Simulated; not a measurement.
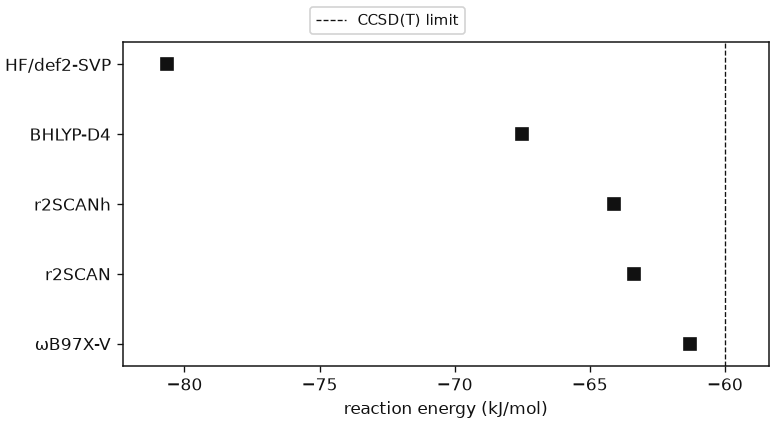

Electronic reaction energy of C₄H₁₀O (CCOCC) + H₂ ([H][H]) → C₃H₈O (CCOC) + CH₄ (C) (SMILES in brackets) at several levels (functionals in def2-TZVPP unless a basis is named), isolated molecules at PBE0-D4 triple-zeta geometries, minima by their frequencies, no zero-point or thermal terms. The line is frozen-core CCSD(T) at the basis limit (MP2 extrapolated from triple and quadruple zeta, plus CCSD(T) less MP2 in a smaller set). No dispersion term is added to r2SCANh and r2SCAN. The distance of HF/def2-SVP to the limit includes basis error.

What do zero-point energy and temperature add?

Zero-point change 16.2 kJ/mol; at 298.15 K and 1 bar the CCSD(T) limit plus thermal terms gives an enthalpy of reaction of −45.8 and a free energy of −52.3 kJ/mol (harmonic PBE0-D4 modes, ideal gas).

Which level comes closest to the line (CCSD(T) limit), and which misses most?

Closest ωB97X-V (−61.3 kJ/mol), against −60.0 kJ/mol; farthest HF/def2-SVP (−80.6 kJ/mol).

Known limits of this run: one conformer of each flexible molecule.
